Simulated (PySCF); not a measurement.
**H4OSi···CH4O: density, localisation and related maps**

```yaml
atoms:
  - { symbol: O, position_ang: [-0.3525, -1.4619, -0.1278] }
  - { symbol: Si, position_ang: [-0.0843, 0.1476, 0.2041] }
  - { symbol: H, position_ang: [0.3688, -2.0847, 0.0808] }
  - { symbol: H, position_ang: [0.1836, 0.3708, 1.6623] }
  - { symbol: H, position_ang: [-1.3175, 0.8826, -0.1900] }
  - { symbol: H, position_ang: [1.0882, 0.6890, -0.5532] }
  - { symbol: C, position_ang: [2.2066, -2.7876, 1.8904] }
  - { symbol: O, position_ang: [1.6501, -3.2059, 0.6597] }
  - { symbol: H, position_ang: [2.7077, -1.8291, 1.7078] }
  - { symbol: H, position_ang: [1.4328, -2.6366, 2.6602] }
  - { symbol: H, position_ang: [2.9548, -3.5052, 2.2604] }
  - { symbol: H, position_ang: [1.2767, -4.0861, 0.7508] }
```

Geometry: PBE0-D3(BJ)/def2-SVPD.

Computed with wB97M-D3(BJ)/def2-TZVPD, SCF density, gas phase in PySCF.

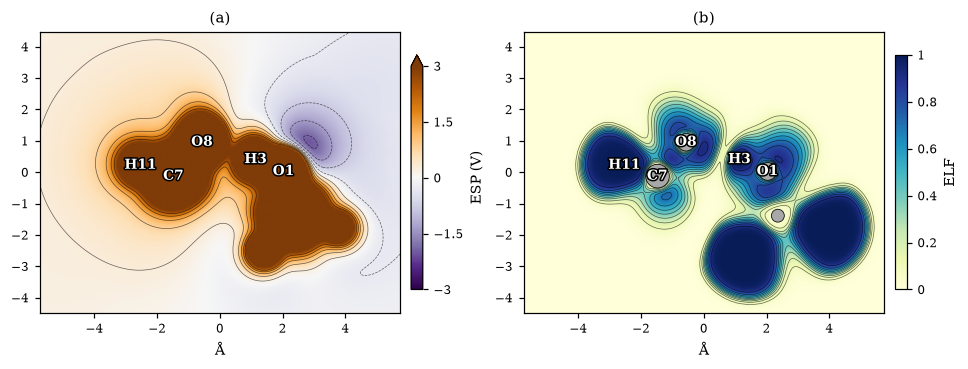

Figure 1. (a) electrostatic potential; (b) ELF on the plane of atoms O8, C7 and H11. Grey discs cover the atomic cores in the ELF map.

> Describe what can be read from this map.

- The plane passes through O, H and C nuclei.
- O8···H3 (1.80 Å): the ELF dips to about 0.10 between them (by its geometry a hydrogen bond between the two molecules, with no shared pair).
- C–O (1.41 Å): the ELF peaks at about 0.90 between the atoms (a shared but strongly polarised pair).
- O–H (0.98 Å): the ELF climbs to about 1 towards the hydrogen, as it does in any bond to H; an ordinary covalent bond to hydrogen.
- C–H (1.10 Å): the ELF climbs to about 1 towards the hydrogen (an ordinary covalent bond to hydrogen).
- The ELF also peaks beside O1, away from the bonds: lone-pair regions.
- Outside the dense part of the complex the potential is most negative (−2.0 V) near O1.

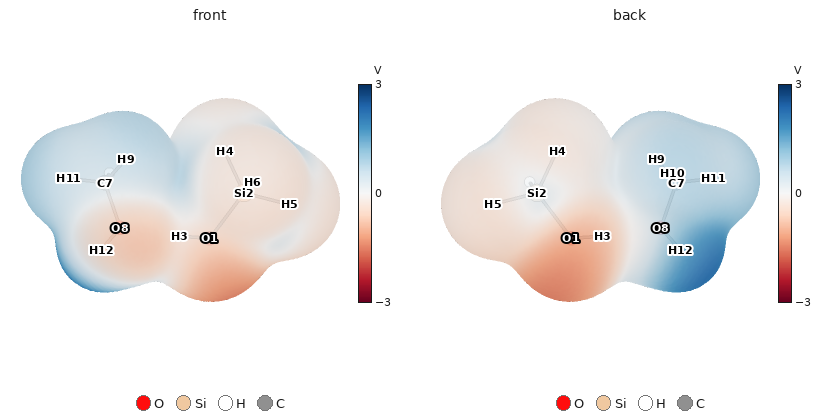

Figure 2. The electrostatic potential painted on the density surface at 0.001 e/bohr³, seen from the front and from behind; red is negative and blue positive.

> Which sites attract a positive test charge, and which a negative one?

A positive charge is drawn to the negative regions and a negative charge to the positive ones. The most negative region (about −1.4 V, or −32 kcal/mol for a unit charge) lies over O1, the most positive (about +2.2 V, or +51 kcal/mol for a unit charge) over H12. O1 is a likely acceptor of a hydrogen bond.

The PySCF run behind this (12 atoms in its input) took 1.8 min of wall time on one thread of Arm Neoverse N1, with a peak memory of 0.83 GiB. The host was shared, so the time is rough.
